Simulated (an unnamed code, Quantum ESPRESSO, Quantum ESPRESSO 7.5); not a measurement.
## Evanescent states of ZrO2, fluorite type, lattice constant set to 5.143 Å

How good a tunnel barrier is ZrO2, fluorite type, lattice constant set to 5.143 Å?

Program: Quantum ESPRESSO 7.5. Level of theory: plane-wave DFT, LDA, GBRV ultrasoft pseudopotentials (cross-check by the unnamed code with PAW datasets). Results are calculated unless marked as measured.

## 1. Set-up

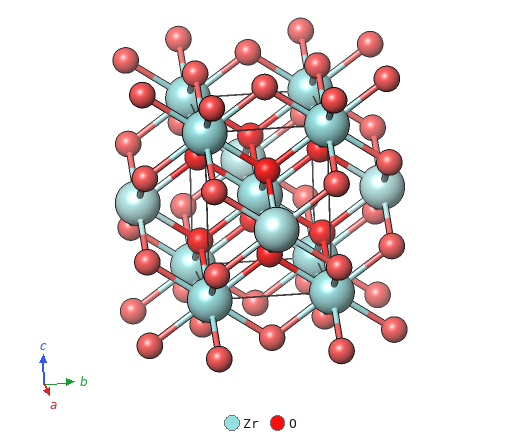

The cell as given, from the side, with the c axis up (zirconium light teal, oxygen red). Some periodic images of atoms are drawn too.

## 2. Ground state

pwcond needs a cell whose third axis lies along the current and stands perpendicular to the other two.

Contents of scf.in:

```
&control
  prefix = 'scf'
  outdir = './out'
  pseudo_dir = './pseudo'
  calculation = 'scf'
  tprnfor = .true.
/
&system
  ibrav = 0
  nat = 6
  ntyp = 2
  ecutwfc = 40
  ecutrho = 200
  occupations = 'fixed'
  nbnd = 28
/
&electrons
  conv_thr = 1e-09
  mixing_beta = 0.6
  electron_maxstep = 120
/
ATOMIC_SPECIES
  Zr  91.2240  zr_lda_v1.uspp.F.UPF
  O   15.9990  o_lda_v1.2.uspp.F.UPF
CELL_PARAMETERS angstrom
  3.63665017564241 0.00000000000000 0.00000000000000
  0.00000000000000 3.63665017564241 0.00000000000000
  0.00000000000000 0.00000000000000 5.14300000000000
ATOMIC_POSITIONS crystal
  Zr  0.000000000000 0.000000000000 0.000000000000
  O   0.500000000000 0.000000000000 0.250000000000
  O   0.000000000000 0.500000000000 0.250000000000
  Zr  0.500000000000 0.500000000000 0.500000000000
  O   0.500000000000 0.000000000000 0.750000000000
  O   0.000000000000 0.500000000000 0.750000000000
K_POINTS automatic
  6 6 6 0 0 0
```

Started as:

```console
OMP_NUM_THREADS=1 mpirun -n 2 pw.x -nk 2 -in scf.in > scf.out
```

Output:

```text
Program PWSCF v.7.5 starts
[citation notice left out]

     Parallel version (MPI & OpenMP), running on       2 processor cores
     Number of MPI processes:                 2
     Threads/MPI process:                     1

     MPI processes distributed on     1 nodes
[...]
Current dimensions of program PWSCF are:
     Max number of different atomic species (ntypx) = 10
     Max number of k-points (npk) =  40000
     Max angular momentum in pseudopotentials (lmaxx) =  4
     Found identity + ( -0.5000 -0.5000 -0.5000) symmetry
     This is a supercell, fractional translations are disabled
     Message from routine setup:
     using ibrav=0 with symmetry is DISCOURAGED, use correct ibrav instead

     K-points division:     npool     =       2
     Subspace diagonalization in iterative solution of the eigenvalue problem:
     a serial algorithm will be used

     G-vector sticks info
     --------------------
     sticks:   dense  smooth     PW     G-vecs:    dense   smooth      PW
     Sum         749     593    185                21919    15679    2725

     Using Slab Decomposition

     bravais-lattice index     =            0
     lattice parameter (alat)  =       6.8723  a.u.
     unit-cell volume          =     459.0037 (a.u.)^3
     number of atoms/cell      =            6
     number of atomic types    =            2
     number of electrons       =        48.00
     number of Kohn-Sham states=           28
     kinetic-energy cutoff     =      40.0000  Ry
     charge density cutoff     =     200.0000  Ry
     scf convergence threshold =      1.0E-09
     mixing beta               =       0.6000
     number of iterations used =            8  plain     mixing
     Exchange-correlation= SLA  PZ   NOGX NOGC
                           (   1   1   0   0   0   0   0)

     celldm(1)=   6.872273  celldm(2)=   0.000000  celldm(3)=   0.000000
     celldm(4)=   0.000000  celldm(5)=   0.000000  celldm(6)=   0.000000

     crystal axes: (cart. coord. in units of alat)
               a(1) = (   1.000000   0.000000   0.000000 )
               a(2) = (   0.000000   1.000000   0.000000 )
               a(3) = (   0.000000   0.000000   1.414214 )

     reciprocal axes: (cart. coord. in units 2 pi/alat)
               b(1) = (  1.000000  0.000000  0.000000 )
               b(2) = (  0.000000  1.000000  0.000000 )
               b(3) = (  0.000000  0.000000  0.707107 )

     PseudoPot. # 1 for Zr read from file:
     ./pseudo/zr_lda_v1.uspp.F.UPF
     Pseudo is Ultrasoft + core correction, Zval = 12.0
     Generated by new atomic code, or converted to UPF format
     Using radial grid of  887 points,  6 beta functions with:
                l(1) =   0
                l(2) =   0
                l(3) =   1
                l(4) =   1
                l(5) =   2
                l(6) =   2
     Q(r) pseudized with  6 coefficients,  rinner =    1.200   1.200   1.200
                                                       1.200   1.200

     PseudoPot. # 2 for O  read from file:
     ./pseudo/o_lda_v1.2.uspp.F.UPF
     Pseudo is Ultrasoft + core correction, Zval =  6.0
     Generated by new atomic code, or converted to UPF format
     Using radial grid of  737 points,  5 beta functions with:
                l(1) =   0
                l(2) =   0
                l(3) =   1
                l(4) =   1
                l(5) =   2
     Q(r) pseudized with  8 coefficients,  rinner =    0.900   0.900   0.900
                                                       0.900   0.900

     atomic species   valence    mass     pseudopotential
     Zr               12.00    91.22400     Zr( 1.00)
     O                 6.00    15.99900     O ( 1.00)

     16 Sym. Ops., with inversion, found

   Cartesian axes

     site n.     atom                  positions (alat units)
         1        Zr     tau(   1) = (   0.0000000   0.0000000   0.0000000  )
         2        O      tau(   2) = (   0.5000000   0.0000000   0.3535534  )
         3        O      tau(   3) = (   0.0000000   0.5000000   0.3535534  )
         4        Zr     tau(   4) = (   0.5000000   0.5000000   0.7071068  )
         5        O      tau(   5) = (   0.5000000   0.0000000   1.0606602  )
         6        O      tau(   6) = (   0.0000000   0.5000000   1.0606602  )

     number of k points=    40
                       cart. coord. in units 2pi/alat
        k(    1) = (   0.0000000   0.0000000   0.0000000), wk =   0.0092593
        k(    2) = (   0.0000000   0.0000000   0.1178511), wk =   0.0185185
        k(    3) = (   0.0000000   0.0000000   0.2357023), wk =   0.0185185
        k(    4) = (   0.0000000   0.0000000  -0.3535534), wk =   0.0092593
        k(    5) = (   0.0000000   0.1666667   0.0000000), wk =   0.0370370
        k(    6) = (   0.0000000   0.1666667   0.1178511), wk =   0.0740741
        k(    7) = (   0.0000000   0.1666667   0.2357023), wk =   0.0740741
        k(    8) = (   0.0000000   0.1666667  -0.3535534), wk =   0.0370370
        k(    9) = (   0.0000000   0.3333333   0.0000000), wk =   0.0370370
        k(   10) = (   0.0000000   0.3333333   0.1178511), wk =   0.0740741
[...]
k(   40) = (  -0.5000000  -0.5000000  -0.3535534), wk =   0.0092593

     Dense  grid:    21919 G-vectors     FFT dimensions: (  32,  32,  45)

     Smooth grid:    15679 G-vectors     FFT dimensions: (  27,  27,  40)

     Estimated max dynamical RAM per process >      68.36 MB

     Estimated total dynamical RAM >     131.36 MB

     Check: negative core charge=   -0.000004

     Initial potential from superposition of free atoms

     starting charge      47.9964, renormalised to      48.0000

     negative rho (up, down):  1.242E-01 0.000E+00
     Starting wfcs are   42 randomized atomic wfcs

     total cpu time spent up to now is        2.9 secs

     per-process dynamical memory:    40.2 Mb

     Self-consistent Calculation

     iteration #  1     ecut=    40.00 Ry     beta= 0.60
     Davidson diagonalization with overlap
     ethr =  1.00E-02,  avg # of iterations =  2.0

     negative rho (up, down):  1.283E-01 0.000E+00

     total cpu time spent up to now is        5.7 secs

     total energy              =    -327.69938853 Ry
     estimated scf accuracy    <       2.23565252 Ry

     iteration #  2     ecut=    40.00 Ry     beta= 0.60
[...]
negative rho (up, down):  1.293E-01 0.000E+00

[...]
total energy              =    -328.11067162 Ry
     estimated scf accuracy    <       2.93605690 Ry

     iteration #  3     ecut=    40.00 Ry     beta= 0.60
[...]
negative rho (up, down):  1.309E-01 0.000E+00

[...]
total energy              =    -328.69156321 Ry
     estimated scf accuracy    <       0.01561325 Ry

     iteration #  4     ecut=    40.00 Ry     beta= 0.60
[...]
negative rho (up, down):  1.317E-01 0.000E+00

[...]
total energy              =    -328.69797719 Ry
     estimated scf accuracy    <       0.02275960 Ry

     iteration #  5     ecut=    40.00 Ry     beta= 0.60
[...]
negative rho (up, down):  1.329E-01 0.000E+00

[...]
total energy              =    -328.70036939 Ry
     estimated scf accuracy    <       0.00093916 Ry

     iteration #  6     ecut=    40.00 Ry     beta= 0.60
[...]
negative rho (up, down):  1.325E-01 0.000E+00

[...]
total energy              =    -328.70095227 Ry
     estimated scf accuracy    <       0.00638899 Ry

     iteration #  7     ecut=    40.00 Ry     beta= 0.60
[...]
negative rho (up, down):  1.325E-01 0.000E+00

[...]
total energy              =    -328.70133487 Ry
     estimated scf accuracy    <       0.00081861 Ry

     iteration #  8     ecut=    40.00 Ry     beta= 0.60
[...]
negative rho (up, down):  1.324E-01 0.000E+00

[...]
total energy              =    -328.70126644 Ry
     estimated scf accuracy    <       0.00046177 Ry

     iteration #  9     ecut=    40.00 Ry     beta= 0.60
[...]
negative rho (up, down):  1.323E-01 0.000E+00

[...]
total energy              =    -328.70122828 Ry
     estimated scf accuracy    <       0.00016718 Ry

     iteration # 10     ecut=    40.00 Ry     beta= 0.60
[...]
negative rho (up, down):  1.323E-01 0.000E+00

[...]
total energy              =    -328.70125802 Ry
     estimated scf accuracy    <       0.00000223 Ry

     iteration # 11     ecut=    40.00 Ry     beta= 0.60
[...]
negative rho (up, down):  1.324E-01 0.000E+00

[...]
total energy              =    -328.70126022 Ry
     estimated scf accuracy    <       0.00000187 Ry

     iteration # 12     ecut=    40.00 Ry     beta= 0.60
[...]
negative rho (up, down):  1.324E-01 0.000E+00

[...]
total energy              =    -328.70126049 Ry
     estimated scf accuracy    <       0.00000004 Ry

     iteration # 13     ecut=    40.00 Ry     beta= 0.60
[...]
negative rho (up, down):  1.324E-01 0.000E+00

[...]
total energy              =    -328.70126051 Ry
     estimated scf accuracy    <       0.00000004 Ry

     iteration # 14     ecut=    40.00 Ry     beta= 0.60
[...]
negative rho (up, down):  1.324E-01 0.000E+00

[...]
total energy              =    -328.70126052 Ry
     estimated scf accuracy    <       0.00000003 Ry

     iteration # 15     ecut=    40.00 Ry     beta= 0.60
[...]
negative rho (up, down):  1.324E-01 0.000E+00

[...]
total energy              =    -328.70126052 Ry
     estimated scf accuracy    <          1.7E-09 Ry

     iteration # 16     ecut=    40.00 Ry     beta= 0.60
[...]
negative rho (up, down):  1.324E-01 0.000E+00

[...]
End of self-consistent calculation

          k = 0.0000 0.0000 0.0000 (  1923 PWs)   bands (ev):

   -36.6385 -36.5839 -15.1662 -14.6752 -14.6752 -14.5159 -14.5159 -14.5159
    -6.3837  -5.0037  -4.3520  -3.8130   5.5225   6.2759   6.2759   6.2759
     8.2529   8.2529   9.9067   9.9067  10.8506  10.8506  10.8506  11.3818
    14.5509  14.5510  14.9369  15.8852

          k = 0.0000 0.0000 0.1179 (  1943 PWs)   bands (ev):

   -36.6348 -36.5876 -15.1280 -14.6647 -14.6647 -14.5659 -14.5267 -14.5267
    -6.2565  -4.9372  -4.5039  -3.9105   5.7938   6.3541   6.3541   6.5491
     7.9781   7.9781  10.1472  10.1472  10.2544  10.8649  10.8688  10.8688
    14.6258  14.8062  15.0278  15.7766

          k = 0.0000 0.0000 0.2357 (  1968 PWs)   bands (ev):

   -36.6249 -36.5976 -15.0201 -14.6969 -14.6358 -14.6358 -14.5562 -14.5562
    -5.9061  -4.9020  -4.7479  -4.1600   6.5546   6.5868   6.5868   7.3129
     7.4584   7.4584   9.0028   9.7096  10.5438  10.5438  10.8849  10.8849
    14.8386  15.1839  15.2280  15.4977

          k = 0.0000 0.0000-0.3536 (  1964 PWs)   bands (ev):

   -36.6112 -36.6112 -14.8642 -14.8642 -14.5961 -14.5961 -14.5961 -14.5961
    -5.4155  -5.4155  -4.4686  -4.4686   6.9650   6.9650   6.9650   6.9650
     7.6794   7.6794   8.4294   8.4294  10.8038  10.8038  10.8038  10.8038
    15.1520  15.1520  15.3400  15.3400

          k = 0.0000 0.1667 0.0000 (  1944 PWs)   bands (ev):

   -36.6314 -36.5841 -15.1058 -14.7551 -14.6607 -14.6230 -14.5392 -14.5227
    -6.1409  -4.9246  -4.4261  -3.9945   5.8088   6.4168   6.4666   6.7696
     7.9912   8.2807   9.5855  10.0421  10.2548  10.3540  10.8858  11.2598
    14.7611  14.9633  15.1296  15.8877

          k = 0.0000 0.1667 0.1179 (  1955 PWs)   bands (ev):

   -36.6283 -36.5873 -15.0834 -14.7338 -14.6804 -14.6516 -14.5320 -14.5320
    -6.0381  -4.8865  -4.5393  -4.0650   6.0538   6.5260   6.5260   6.9622
     7.8538   7.9828   9.8677  10.1458  10.2435  10.4079  10.4080  10.8005
    14.9835  14.9836  15.2041  15.7514

[...]
highest occupied, lowest unoccupied level (ev):    11.3818   14.5509

!    total energy              =    -328.70126052 Ry
     estimated scf accuracy    <          1.1E-10 Ry

     The total energy is the sum of the following terms:
     one-electron contribution =     -51.79592142 Ry
     hartree contribution      =      54.90448232 Ry
     xc contribution           =     -64.34052153 Ry
     ewald contribution        =    -267.46929990 Ry

     convergence has been achieved in  16 iterations

     negative rho (up, down):  1.324E-01 0.000E+00

     Forces acting on atoms (cartesian axes, Ry/au):

     atom    1 type  1   force =     0.00000000    0.00000000    0.00000000
     atom    2 type  2   force =     0.00000000    0.00000000    0.00000322
     atom    3 type  2   force =     0.00000000    0.00000000    0.00000322
     atom    4 type  1   force =     0.00000000    0.00000000    0.00000000
     atom    5 type  2   force =     0.00000000    0.00000000   -0.00000322
     atom    6 type  2   force =     0.00000000    0.00000000   -0.00000322

     Total force =     0.000006     Total SCF correction =     0.000001

[...]
=------------------------------------------------------------------------------=
   JOB DONE.
=------------------------------------------------------------------------------=
```

Elapsed: 58 s, on 2 MPI ranks of Intel Xeon Platinum 8259CL at 2.50GHz (Skylake/Cascade Lake), shared host; peak memory 0.23 GiB.

This step gave:

| Property | Result |
| --- | --- |
| free energy | -4472.2085 eV |
| valence top, on the run's zero | 11.38 eV |
| conduction bottom, on the run's zero | 14.55 eV |
| gap by band count | 3.169 eV |

The program's own clock; routines nest. Time by routine:

| routine | wall time (s) | calls |
| --- | --- | --- |
| PWSCF | 57.24 | 1 |
| electrons | 53.76 | 1 |
| c_bands | 45.12 | 16 |
| cegterg | 28.71 | 320 |
| h_psi | 21.37 | 1309 |
| fftw | 18.72 | 59380 |
| vloc_psi | 17.63 | 1309 |
| sum_band | 7.43 | 16 |
| calbec | 2.7 | 1709 |
| init_run | 2.12 | 1 |
| h_psi:calbec | 1.96 | 1309 |
| add_vuspsi | 1.63 | 1309 |
| s_psi | 1.62 | 1309 |
| cdiaghg | 1.36 | 1289 |

The run needed 16 iterations to bring the estimated error under 1e-09 Ry.

(Part 1 of 3 ends here.)

[Logs are printed without paths, hosts, clocks, repeated set-up lines and the standing remarks that a program may print on its own settings, such as how far it seeks lower states.]

[Hosts, paths, dates, database ids (printed as entryN), source tags and the programs' standing remarks are cut or masked in the printed files.]

[Maps of the electrostatic potential energy from the unnamed code leave out the sawtooth potential of an applied field or a dipole correction, so their vacuum need not be flat; planar profiles and work functions include it.]
